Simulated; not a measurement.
## A series of single points on RaF2

System: RaF2 (P-1, 6 atoms in the cell).
Method: DFT PBE, scalar-relativistic, plane waves, PAW, no spin polarisation.

The 9 runs differ only in the geometry, by a shift of atoms along one path in a fixed cell. The shift s is measured from run 5: Ra1 moves along the Cartesian direction (0.25, 0.55, 0.80), and Ra2, F3, F4, F5 and F6 with it in fixed proportion. The structure was built on a prototype by a generator; it need not be a known phase.

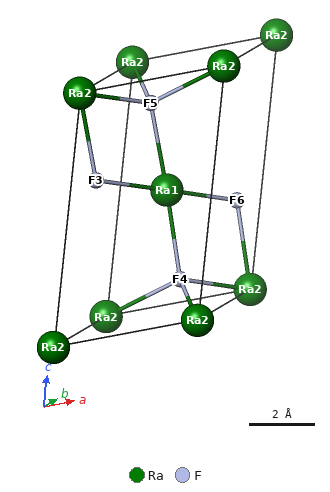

Figure 1. The structure of run 5 (ball-and-stick view of the cell of the calculation, seen slightly off an axis; atoms are numbered from 1 in the order of the input).

**Input of run 5**
```yaml
crystal:
  lattice:
    - [0.0, -3.2211402822, -3.2211402822]
    - [-3.2211402822, 0.0, -3.2211402822]
    - [3.2211402822, 3.2211402822, -6.4422805645]
  atoms:
    - { symbol: Ra, position: [0.4989186056, 0.5206981431, 0.5] }
    - { symbol: Ra, position: [0.0010813944, -0.0206981431, 0.0] }
    - { symbol: F, position: [0.1243778273, 0.1369085314, 0.625] }
    - { symbol: F, position: [0.6256221727, 0.6130914686, 0.125] }
    - { symbol: F, position: [0.3756221727, 0.3630914686, 0.875] }
    - { symbol: F, position: [0.8743778273, 0.8869085314, 0.375] }
basis:
  ecutwfc: 600
  ecutrho_ratio: 5
kpoints:
  mp_grid: { grid: [6, 6, 6] }
hamiltonian:
  xc: pbe
scf:
  occupations: { method: gaussian, width: 0.05 }
output:
  forces: true
  stress: true
  eigenvalues: true
```

Command:
```bash
dft run input.yaml --threads 4 --pin off --max-ram 10240MiB --backend cpu --events-out ev --progress --plain --runs-dir out
```

Run 3 differs from it as follows:
```diff
-    - { symbol: Ra, position: [0.4989186056, 0.5206981431, 0.5] }
-    - { symbol: Ra, position: [0.0010813944, -0.0206981431, 0.0] }
-    - { symbol: F, position: [0.1243778273, 0.1369085314, 0.625] }
-    - { symbol: F, position: [0.6256221727, 0.6130914686, 0.125] }
-    - { symbol: F, position: [0.3756221727, 0.3630914686, 0.875] }
-    - { symbol: F, position: [0.8743778273, 0.8869085314, 0.375] }
+    - { symbol: Ra, position: [0.5211130249, 0.5306948944, 0.5] }
+    - { symbol: Ra, position: [-0.0211130249, -0.0306948944, 0.0] }
+    - { symbol: F, position: [0.1371472307, 0.1426600921, 0.625] }
+    - { symbol: F, position: [0.6128527693, 0.6073399079, 0.125] }
+    - { symbol: F, position: [0.3628527693, 0.3573399079, 0.875] }
+    - { symbol: F, position: [0.8871472307, 0.8926600921, 0.375] }
```

**Results, with one run withheld**

| run | shift s of Ra1 (Å) | free energy per atom, from the lowest run given (meV) | pressure (GPa) | gap on the mesh (eV) | force along the path (eV/Å) |
| --- | --- | --- | --- | --- | --- |
| 1 | −0.2600 | 37.61 | 0.01 | 5.80 | 1.388 |
| 2 | −0.1950 | 24.06 | 0.00 | 5.85 | 1.112 |
| 3 | −0.1300 | ? | ? | ? | ? |
| 4 | −0.0650 | 6.01 | 0.00 | 5.93 | 0.555 |
| 5 | 0.0000 | 1.50 | 0.01 | 5.94 | 0.277 |
| 6 | 0.0650 | 0.00 | 0.01 | 5.95 | 0.000 |
| 7 | 0.1300 | 1.50 | 0.01 | 5.94 | −0.277 |
| 8 | 0.1950 | 6.01 | 0.00 | 5.93 | −0.555 |
| 9 | 0.2600 | 13.53 | 0.00 | 5.90 | −0.833 |

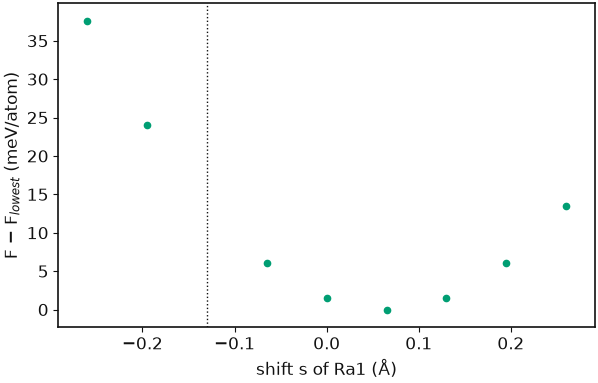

Figure 2. Free energy per atom of the runs given; the dotted line marks run 3.

What should run 3 give?

A cubic polynomial in the coordinate, fitted to the 8 runs given, misses them by under 0.01 meV per atom. With x = s − 0.0163, it reads F = 0.83976 − 34.643 x + 356.01 x² − 0.86189 x³ (meV per atom). At run 3 it gives 13.53 meV per atom, and the run itself gives 13.53. The slope of the fit gives a force −dF/ds of 0.833 eV/Å along the path (summed over the atoms that move), and the printed forces give 0.834 eV/Å. The fit has its minimum at s = 0.0650 Å. The gap on the mesh lies between 5.80 eV (run 1) and 5.95 eV (run 6); run 3 has 5.90 eV. These are gaps of this functional on this mesh, which can miss the band edges; they aren't the measured gap.

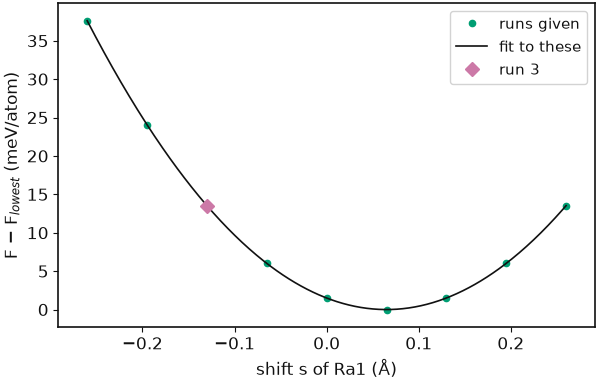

Figure 3. The fit and the withheld run.

**Output, shortened to warnings, some set-up lines, iterations and results (run 3)**
```
Basis set: ecut = 600 eV, 4481 PW (Γ), exchange–correlation on 90×90×144 points (8 copies of the dense FFT grid, shifted against one another)
Symmetry: 2 space group operations
k-points: 112 of 216
Initial density: superposition of atomic densities (chi_scale 0.1, normalization cell, long waves kept (reshape's long-wave potential 0.00 eV rms))
[...]
SCF iter   1: F=—  HF=-33977.066548 eV  |F-HF|=—  |Δ(HF+E_count)|=         —  Δρ=2.18e-1  dr2=6.10e1  ethr=3.10e-3  ⟨swp⟩=15.5  Hψ=29467  notcnv=0  defer=2
SCF iter   2: F=—  HF=-33964.237858 eV  |F-HF|=—  |Δ(HF+E_count)|=    1.28e1  Δρ=1.00e-1  dr2=8.72e0  ethr=3.10e-3  ⟨swp⟩=6.5  Hψ=14070  notcnv=0  defer=198
SCF iter   3: F=—  HF=-33962.008010 eV  |F-HF|=—  |Δ(HF+E_count)|=    2.23e0  Δρ=2.66e-2  dr2=1.74e0  ethr=3.10e-3  ⟨swp⟩=3.7  Hψ=8877  notcnv=0  defer=160
SCF iter   4: F=—  HF=-33961.363096 eV  |F-HF|=—  |Δ(HF+E_count)|=   6.45e-1  Δρ=1.12e-2  dr2=1.96e-1  ethr=2.56e-3  ⟨swp⟩=3.1  Hψ=8860  notcnv=0  defer=112
SCF iter   5: F=—  HF=-33961.353458 eV  |F-HF|=—  |Δ(HF+E_count)|=   9.64e-3  Δρ=2.53e-3  dr2=8.29e-3  ethr=2.89e-4  ⟨swp⟩=3.8  Hψ=7268  notcnv=0  defer=112
SCF iter   6: F=—  HF=-33961.363930 eV  |F-HF|=—  |Δ(HF+E_count)|=   1.05e-2  Δρ=7.81e-4  dr2=9.63e-4  ethr=1.22e-5  ⟨swp⟩=3.4  Hψ=8276  notcnv=0  defer=112
SCF iter   7: F=—  HF=-33961.365163 eV  |F-HF|=—  |Δ(HF+E_count)|=   1.23e-3  Δρ=3.79e-4  dr2=2.52e-4  ethr=1.42e-6  ⟨swp⟩=2.0  Hψ=7248  notcnv=0  defer=112
SCF iter   8: F=—  HF=-33961.365250 eV  |F-HF|=—  |Δ(HF+E_count)|=   8.71e-5  Δρ=1.67e-4  dr2=2.34e-5  ethr=3.70e-7  ⟨swp⟩=2.1  Hψ=6581  notcnv=0  defer=112
SCF iter   9: F=—  HF=-33961.365315 eV  |F-HF|=—  |Δ(HF+E_count)|=   6.54e-5  Δρ=5.12e-5  dr2=1.88e-6  ethr=3.44e-8  ⟨swp⟩=2.0  Hψ=6810  notcnv=0  defer=112
SCF iter  10: F=-33961.365317 eV  HF=-33961.365317 eV  |F-HF|=6.91e-8  |Δ(HF+E_count)|=   1.36e-6  Δρ=6.72e-6  dr2=3.97e-8  ethr=1.47e-10  ⟨swp⟩=13.2  Hψ=30132  notcnv=0
SCF 1 converged in 10 iterations: F = -33961.365317 eV  dr2 = 3.97e-8
SCF converged after 10 iterations
Free energy (F): -33961.365317 eV
Harris-Foulkes:  -33961.365317 eV  (|F-HF|=6.91e-8)
Internal energy: -33961.365317 eV  (E = F + TS)
E sigma→0 (E₀):  -33961.365317 eV
Fermi energy:    7.382705 eV
--- Per-component energies (eV) ---
  E_band       = -1220.856235
  E_kinetic    = 1478.756528
  E_local      = -8302.253066  (includes V_loc(G=0)·N_el)
  E_nonlocal   = 1264.337123
  E_hartree    = 3124.741261
  E_xc         = -1520.138994
  E_vxc        = -803.893263  (∫ρ·V_xc dr)
  E_paw        = -23658.130586  (= ΣΔE_a)
  E_vpaw       = -1107.289565  (= ΣTr[D̂ρ^β])
  E_aug_tail   = 0.000757  (compensation charges beyond the density's cutoff)
  E_ewald      = -6348.678339
  E_smearing   = -0.000000  (= −TS)
  E_closure    = 0.000000  (closes the sum)
  Σ components = -33961.365317   (vs F -33961.365317, Δ=0.00e0)
--- Forces (eV/Å), atoms counted from 1 ---
  atom   1  Ra     0.20322363     0.14091124     0.33342658
  atom   2  Ra    -0.20322363    -0.14091124    -0.33342658
  atom   3  F      0.02761400     0.03506082     0.03727085
  atom   4  F      0.00940223     0.02317477     0.00087227
  atom   5  F     -0.02761400    -0.03506082    -0.03727085
  atom   6  F     -0.00940223    -0.02317477    -0.00087227
  max |Σ_I F_I| component: 3.47e-18 eV/Å
--- Stress (GPa, compression-positive) ---
        0.041349       0.040712       0.044154
        0.040712       0.095155       0.025896
        0.044154       0.025896      -0.136253
  P = ⅓ Tr σ = 0.0001 GPa (0.001 kbar)
```

Notes: Spin–orbit coupling is left out, which matters for Ra.

Timing: 9 timed runs behind this (PBE single point; inputs of 6 atoms) took 11 to 12 s of wall time each (median 11 s), on 4 threads of Intel Xeon 6975P-C (Granite Rapids). The hosts were shared with other jobs. The program was a development build.
